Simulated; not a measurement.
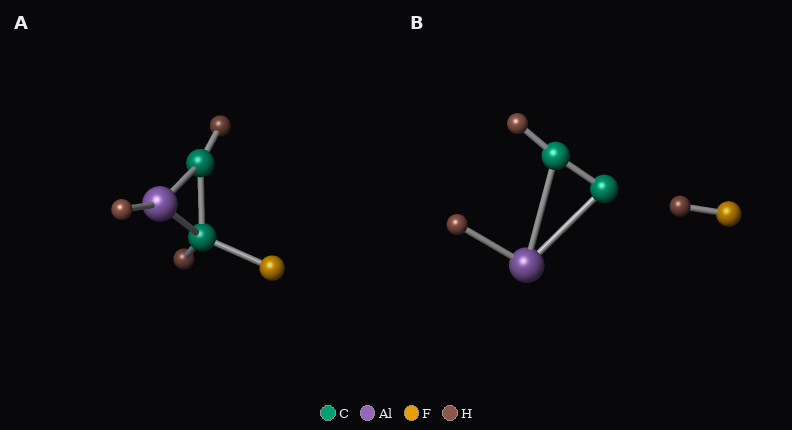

2 stationary structures of one formula. State: charge −1, singlet. Geometries: PBE0-D4/def2-TZVPD. Electronic energies: B3LYP-D4/def2-TZVPPD, without zero-point energy. No frequency run is at hand to confirm each as a minimum. Each is one conformer, not always the lowest.

Question: Rank them by energy, lowest first.

Answer: B is lowest (Cs); A lies 19.7 kcal/mol above it (C1).

Run times: of two timed runs behind this (B3LYP-D4/def2-TZVPPD), the shorter took 3.2 s of wall time and the longer 3.4 s, on 2 threads of Arm Neoverse V2. Shared hosts; development build.
